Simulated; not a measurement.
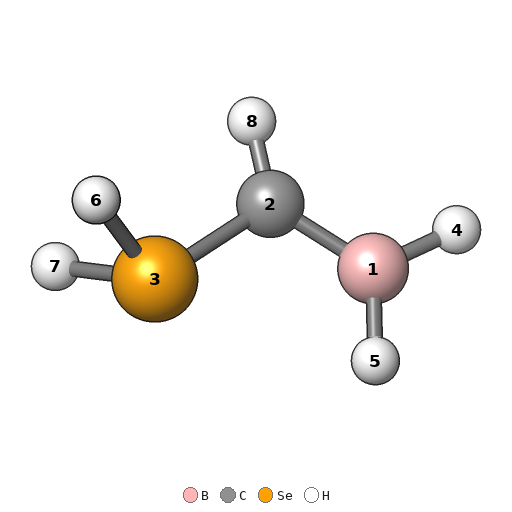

Numbered structure. Computed geometry: PBE-D4/def2-SVP optimisation. No frequency run is at hand to confirm it as a minimum.

Give these bond angles: C2–B1–H4, C2–B1–H5, H4–B1–H5, B1–C2–Se3, B1–C2–H8, Se3–C2–H8, C2–Se3–H6, H6–Se3–H7.

```csv
angle,degrees
C2–B1–H4,119.6
C2–B1–H5,120.8
H4–B1–H5,119.5
B1–C2–Se3,112.0
B1–C2–H8,131.8
Se3–C2–H8,116.1
C2–Se3–H6,107.7
H6–Se3–H7,86.3
```

Run time: the calculation behind this (8 atoms in its input) took 20 s of wall time on 2 threads of Arm Neoverse V2. The host was shared, and the program was a development build.
